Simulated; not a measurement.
**Single-point calculation, with input and output: CmB**

- system: CmB (8 atoms in the cell)
- method: DFT PBE+U, scalar-relativistic, plane waves, PAW, Ueff = 2 eV on Cm f

The structure was built on a prototype by a generator; it need not be a known phase. It belongs to a series of runs on one base structure; here: antiferromagnetic, doubled cell, propagation vector (0, 1/2, 1/2).

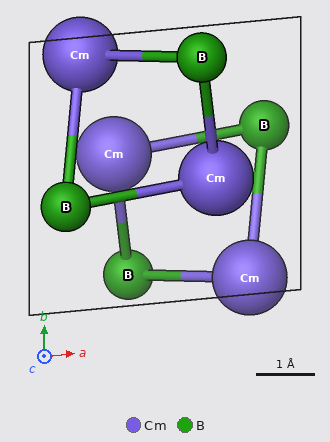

The input geometry (ball-and-stick view of the reduced cell, along the c axis). Near neighbours in the crystal (not all of them lie inside the picture): Cm has 6 B at 2.68 to 2.80 Å; B has 2 B at 1.68 Å and 6 Cm at 2.68 to 2.80 Å.

**The input**
```yaml
crystal:
  lattice:
    - [1.8099537127, -6.7175471309, 0.0]
    - [1.8099537127, 6.7175471309, 3.1779113417]
    - [0.0, 0.0, 6.3558226833]
  atoms:
    - { symbol: Cm, position: [0.8735049108, 0.1264950892, 0.0617524554], spin: 7.0 }
    - { symbol: Cm, position: [0.1264950892, 0.8735049108, 0.9382475446], spin: 7.0 }
    - { symbol: B, position: [0.5201732845, 0.4798267155, 0.8850866422] }
    - { symbol: B, position: [0.4798267155, 0.5201732845, 0.1149133578] }
    - { symbol: Cm, position: [0.8735049108, 0.1264950892, 0.5617524554], spin: -7.0 }
    - { symbol: Cm, position: [0.1264950892, 0.8735049108, 0.4382475446], spin: -7.0 }
    - { symbol: B, position: [0.5201732845, 0.4798267155, 0.3850866422] }
    - { symbol: B, position: [0.4798267155, 0.5201732845, 0.6149133578] }
basis:
  ecutwfc: 420
  ecutrho_ratio: 4
kpoints:
  mp_grid: { grid: [8, 8, 8] }
hamiltonian:
  xc: pbe
  hubbard: { sites: [{ species: Cm, l: f, u_eff: 2.0 }] }
scf:
  occupations: { method: gaussian, width: 0.05 }
  lower_state_search: "off"
output:
  forces: true
  stress: true
  eigenvalues: true
  populations: true
  hubbard: { sites: [{ species: Cm, l: f }] }
magnetization:
  spin_polarized: true
checkpoint:
  read: start.run
  write: ck
  compress: false
  write_wavefunctions: false
  write_every: 100000
```

Machine: 2 threads of Arm Neoverse V1, 24 GiB of memory available, shared host.

Run as:
```bash
dft run input.yaml --threads 2 --pin off --max-ram 3072MiB --backend cpu --events-out ev --progress --plain --runs-dir out
```

**What the program printed**
```
basis.fft_grid_basis auto: the FFT boxes are laid along the combinations [[1, 1, 0], [-1, 0, 0], [-1, -1, 1]] of the cell's own vectors, 4.817, 6.957 and 4.817 Å long. The dense box has 36×48×36 points. Along the cell's own vectors, as sized, it would have 48×54×45, 1.88 times as many. basis.fft_grid_basis: typed keeps the cell's own vectors: state it where this run's energies or levels are differenced outside the engine with another run's, or held beside a run that keeps those vectors.
Cm: projections on atomic orbitals take those of the free atom [Xe 4f14 5d10] 5f7 6s2 6p6 6d1 7s2, of charge +0.00 (hamiltonian.pseudopotentials.projection_atoms); the dataset's partial waves leave at most 1.5e-4 of an orbital's norm unspanned inside its sphere
B: projections on atomic orbitals take those of the free atom [He] 2s2 2p1, of charge +0.00 (hamiltonian.pseudopotentials.projection_atoms); the dataset's partial waves leave at most 3.0e-9 of an orbital's norm unspanned inside its sphere
Engine: dft, aarch64-unknown-linux-gnu
Pseudopotentials: kind: paw
Pseudopotential: Cm, paw, valence charge 18, recommended cutoff 420 eV (normal), Cm.paw
Pseudopotential: B, paw, valence charge 3, recommended cutoff 420 eV (normal), B.paw
Functional definition: PBE
  parameter kappa = 0.804
  parameter beta = 0.06672455060314922
  exchange = pbe_x(kappa = kappa, mu = beta*pi^2/3)
  correlation = pbe_c(beta = beta)
Error: memory limit exceeded: the `scf loop` phase needs 3.20 GiB against the run's memory maximum of 3.00 GiB; largest carriers: wavefunctions 1.59 GiB, hubbard atomic tables 0.98 GiB, unmodelled-tail allowance 0.30 GiB, non-local projections 0.11 GiB, ion tables 0.06 GiB; this run sums exchange and correlation above basis.xc_grid: 1 (its plan line states the level, which a resume's fixed deck keeps): xc box scratch, where this phase holds it, is freed by typing basis.xc_grid: 1 where that is served, the dense box, on which forces and the stress change with where the atoms sit on the grid; above 1 it holds sets of fields, each of the dense FFT grid's size, one where xc_sum_sets_ram_shed is told, and more where that grid is small for the threads, which a lower --threads can ease, or where more sets divide its points along the first axis more evenly among the threads; basis.xc_grid: 2 can take less where it holds more than four sets; beside a kernel that the sum folds it holds no such fields, which stand under nonlocal-correlation fold; on files that bring a core charge a lower level frees more under converged xc re-evaluation or converged xc re-evaluation excess, where this phase holds it, and far more under ion tables or, behind the SCF, source scf tables, which hold that charge on the exchange–correlation grid, the cube of the level in points for each point of the dense grid (where the key is left out runs that use forces, runs that use the stress, dielectric runs by a finite field, finite-displacement phonons, runs of phonons.displacement_patterns under a GGA or a meta-GGA, phonons by method: dfpt, dielectric runs by the response, runs on support functions, runs on PAW files under a meta-GGA or a hybrid on one, runs at kind: all_electron or under a hybrid on a GGA, runs under a text's formulas of a gradient, and runs on PAW files that evaluate rPW86 or Becke's exchange or LYP's correlation can take a finer level, which can go by the root key accuracy; a number is taken as typed; a frozen pass over a finer state takes that state's level too); a lower level also moves a phonon response's frequencies, a U that a linear-response series measures and a field's Born charges, by the response (dielectric, § Limitations, in the input reference) or by a finite field; with basis.ecutrho_ratio left out a phonons.method: dfpt run under a GGA can take a denser grid at level 1, and more memory; under checkpoint.post_process_only, output.atomic_orbital_hamiltonian's pass stands at its saved state's level: that level is lowered only in the run that saves the state, and a lower --threads takes less chiefly on a dense grid that is small for the threads; non-local projections is the array of inner products of the pseudopotential's projectors with the orbitals, which an SCF loop keeps beside the orbitals for the next solve to start from, for a minimisation of the free energy, a PAW set's density build and a projected closing non-local energy to read, projectors by bands for every k-point of every spin channel, and up to twice that for orbitals of two components: no plan sheds it and a spill directory takes the orbitals, not it: fewer bands or k-points take less; a later phase of this entry needs more than this one; wavefunction blocks cannot be spilled: the DFT+U terms tabulate every k-point at once
with nothing else changed it takes a maximum of at least 3.20 GiB, with nothing to spare, and 3.52 GiB leaves up to a tenth: --max-ram 3.52GiB where that set the maximum, else more of the term that did, and with no share typed, where 3.52 GiB is over 0.88 of the host's memory or its container's limit, a share of 0.88 or more that holds the maximum too (--max-ram-frac F), where one does; The budget is ten elevenths of this run's memory maximum, which was set by `override`, `--max-ram`. Only more of that lifts it, as far as the next of its terms, where there is one: `probe`, the memory found free on the host or within its container's limit (plus what this process already holds); `hard-limit-fraction`, `--max-ram-frac`'s share of the host's memory or its container's limit, at most the whole. Or run on fewer --threads (every phase holds memory for each worker), or reduce the deck (k-points, bands, cutoff, basis.xc_grid; a resume cannot: its deck is fixed); --dry-run prints the memory plan (there is none under scf.eigensolver.kind: dense, nor of a phonons: deck that is refused for the q-mesh of its integrals; under relax.cell it leaves out what runs after the relaxation; the manual's page Python interface lists what else it leaves out, under The engine at run.memory_plan())
```

**What the run reported**

| quantity | value |
| --- | --- |
| outcome | refused by the program |
| space group (tolerance 0.01 Å) | Cmcm (63) |

The program refused the input: “memory limit exceeded: the `scf loop` phase needs 3.20 GiB against the run's memory maximum of 3.00 GiB; largest carriers: wavefunctions 1.59 GiB, hubbard atomic tables 0.98 GiB, unmodelled-tail allowance 0.30 GiB, non-local projections 0.11 GiB, ion tables 0.06 GiB …”

The PBE+U single point behind this (8 atoms in its input) lasted 8.2 s of wall time on 2 threads of Arm Neoverse V1. The machine was shared, and the program was a development build.
